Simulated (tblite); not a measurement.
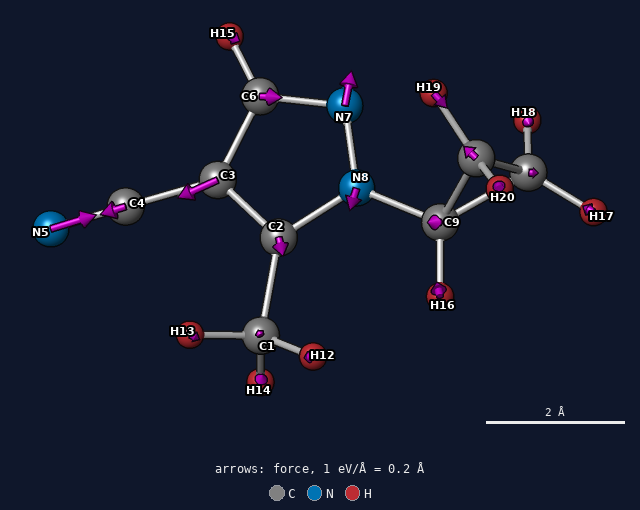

Starting geometry of C8H9N3 with the computed forces as purple arrows. The picture is a ball-and-stick view, seen at a tilt.

These are results of GFN2-xTB geometry optimisation, gas phase (tblite), not measurements. 

Is this structure relaxed? If not, where do the atoms go?

It isn't relaxed: the largest force vector, on an N atom, is 3.69 eV/Å. The final displacements have little in common with the starting forces (cosine between the two patterns 0.20). An H atom moves most after the best rigid fit: 0.84 Å. By element the largest moves are H 0.84 Å, N 0.16 Å, C 0.11 Å. Among the contacts that change: C–H 1.134 → 1.079 Å, C–C 1.447 → 1.398 Å, C–N 1.468 → 1.422 Å, C–N 1.350 → 1.312 Å. Bond angles that change, for instance: N–C–H 128.9° → 121.2°, C–C–H 112.5° → 119.1°, N–N–C 126.4° → 120.4°. Groups turn about C–C by about 40°. The energy falls by 75.3 kJ/mol in 103 geometry steps.

Cost: the GFN2-xTB geometry optimisation behind this (20 atoms in its input) needed 0.71 s (wall time) on one thread of Arm Neoverse V2, with a peak memory of 0.18 GiB. The host was shared with other jobs, which can slow a run.
